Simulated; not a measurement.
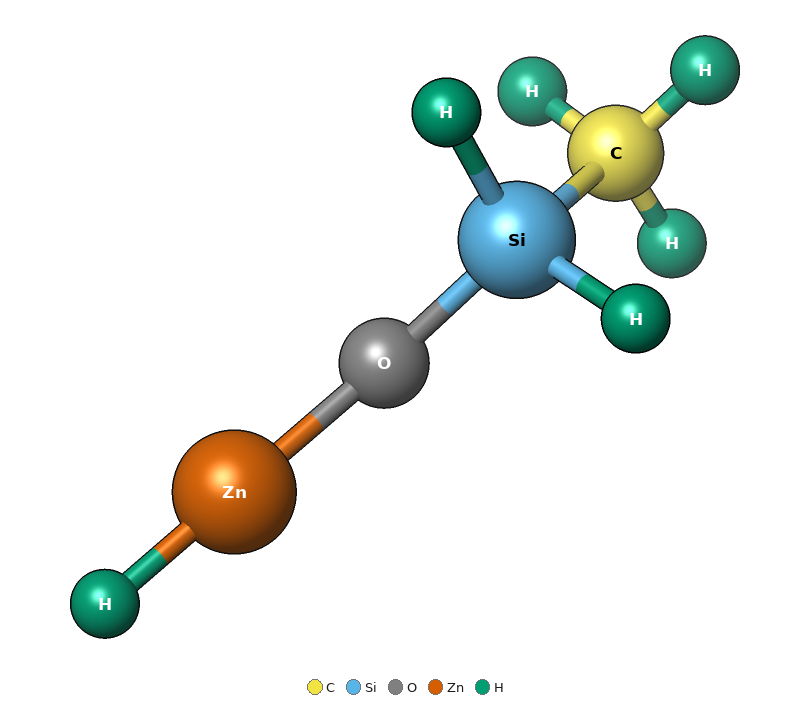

Starting geometry of the run.

Input file:

```yaml
crystal:
  periodic: [false, false, false]
  atoms:
    - {symbol: C, position_ang: [-1.737397, 0.349761, -0.146755]}
    - {symbol: Si, position_ang: [-0.152830, -0.408673, 0.472013]}
    - {symbol: O, position_ang: [1.119758, 0.202846, -0.329259]}
    - {symbol: Zn, position_ang: [2.865364, 0.178031, -0.579158]}
    - {symbol: H, position_ang: [-2.594481, -0.062140, 0.393620]}
    - {symbol: H, position_ang: [-1.733436, 1.432981, -0.003292]}
    - {symbol: H, position_ang: [-1.877018, 0.147046, -1.211285]}
    - {symbol: H, position_ang: [-0.218458, -1.893035, 0.300996]}
    - {symbol: H, position_ang: [-0.024466, -0.146711, 1.938574]}
    - {symbol: H, position_ang: [4.352954, 0.199894, -0.835454]}
basis:
  gaussian: {orbitals: "6-31G*"}
hamiltonian: {xc: {name: BLYP}}
md: {timestep: 2 fs, n_steps: 50, ensemble: nvt_nose_hoover, temperature: 1000, initial_velocities: maxwell_boltzmann, seed: 489}
```

Command:

```sh
dft run in.yaml --threads 2 --pin off --events-out ev --progress --plain --max-ram 32768MiB --backend cpu
```

Result (its end):

```
mean field -59471.40791221 eV, -2185.5339296055 hartree, gradient 1.9e-5 eV, S^2 0.000000; 1 other end points of the search recorded, 0 dependent functions left out
the calculation of the forces begins
reference -59471.40827623 eV, -2185.5339429831 hartree; 32, 32 occupied and 65, 65 virtual orbitals, 1162 factors
md step    50: t =   100.00 fs  T =   733.5 K  F+E_penalty+E_count = -59471.40791221 eV  E_kin = 0.758532 eV  conserved = -59470.94051202 eV  (30 SCF iters)
Total energy: -59471.40827623 eV, -2185.5339429831 hartree
Atom 0 at    -1.743619     0.303553     0.002546 Å, force    -0.315261     1.234100    -2.679301 eV/Å
Atom 1 at    -0.089438    -0.359243     0.448295 Å, force     1.060266    -1.684576     0.554665 eV/Å
Atom 2 at     1.067978     0.198586    -0.610273 Å, force     0.127980     0.094684    -0.300913 eV/Å
Atom 3 at     2.847749     0.152274    -0.539748 Å, force    -1.011275     0.596433     0.451784 eV/Å
Atom 4 at    -2.765245     0.003366     0.261913 Å, force     0.220377    -0.468598     0.600881 eV/Å
Atom 5 at    -1.664897     1.404837     0.183617 Å, force    -0.235891    -0.276345    -0.169582 eV/Å
Atom 6 at    -1.715954     0.185315    -1.170606 Å, force    -0.124125     0.349742     1.612243 eV/Å
Atom 7 at    -0.031332    -1.897261     0.245482 Å, force    -0.239236     0.565637     0.472784 eV/Å
Atom 8 at     0.308188     0.027624     1.881652 Å, force    -0.212606    -0.226832    -0.371267 eV/Å
Atom 9 at     4.046629     0.865764    -0.033001 Å, force     0.729770    -0.184245    -0.171295 eV/Å
Dipole moment:     0.113667    -0.060830    -0.142172 e Å
```

The calculation finished and met its thresholds.

The run behind this (10 atoms in its input) took 77 s of wall time on 2 threads of AMD EPYC 7R13. The host was shared, and the program was a development build.
